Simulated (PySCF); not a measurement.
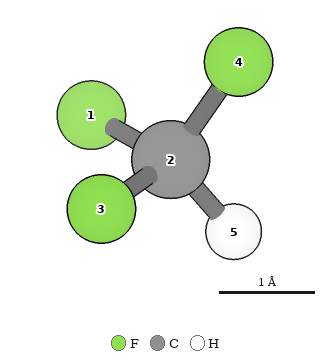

The input geometry (ball-and-stick view, seen at a tilt; atoms are numbered from 1 in the order of the input). Bond lengths as drawn: C–F 1.34 Å and C–H 1.09 Å.

# CHF3: frequency calculation

CHF3 (Methane, trifluoro-), computed with B3LYP/pcSseg-1 displacements along normal modes, gas phase (PySCF 2.14.0).

The input sets isotopic masses.

Input:
```
{"job": {"xc": "B3LYP", "basis": "pcSseg-1", "grid": 2, "temperatures": [100, 200], "kind": "vib", "mass_numbers": [19, 13, 19, 19, 1]}, "charge": 0, "multiplicity": 1}
F      1.124285    -0.457788    -0.548238
C      0.011288    -0.003815     0.047908
F     -1.036199    -0.700836    -0.418012
F     -0.153774     1.285928    -0.282979
H      0.088888    -0.112079     1.132580
```

The first line tells a small driver script what to run in PySCF; the rest is the geometry in Å.

Hardware: 1 CPU thread, shared host.

Command:
```bash
OMP_NUM_THREADS=1 python <driver script> task.json out
```

The program's output:
```
mode    cm-1    km/mol   phi_rrr   E(+)/cm-1  E(-)/cm-1
  1    497.15     2.78      41.3      90.92      88.16
  2    497.39     2.74      13.5      90.13      89.02
  3    684.32    15.89      57.3     125.25     121.14
  4   1111.98   105.46     114.1     204.25     196.00
  5   1125.92   297.05     -92.7     199.89     206.19
  6   1126.28   296.95    -198.0     196.03     210.22
  7   1385.85    43.90      18.9     250.63     250.12
  8   1386.07    44.00      -1.7     250.09     250.73
  9   3126.44    33.42    1959.1     638.63     497.96
```

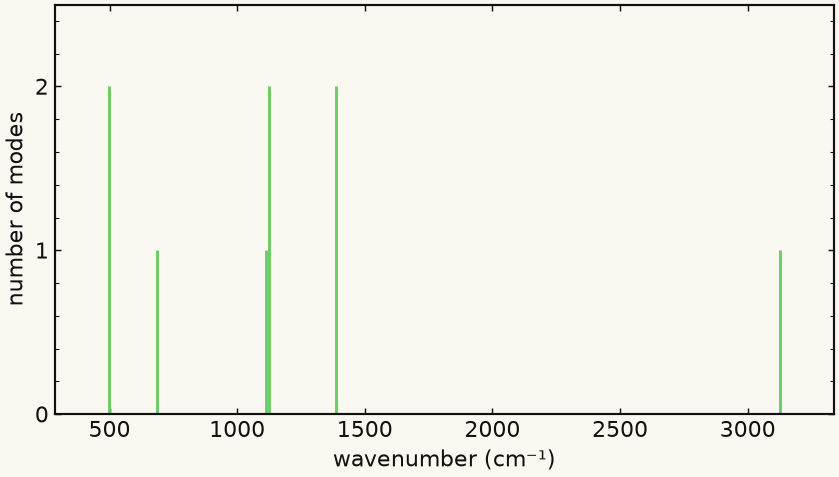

Harmonic vibrational wavenumbers from the force constants; neighbouring modes closer than 12 cm⁻¹ are counted in one stick. 9 modes from 497 to 3126 cm⁻¹, none imaginary.

Key numbers:

- outcome: converged
- wavenumbers, lowest and highest: 497 and 3126 cm⁻¹
- wall time: 42 s
- peak memory: 0.39 GiB

Hardware used: one thread of AMD EPYC 7B13. The machine was shared with other jobs.
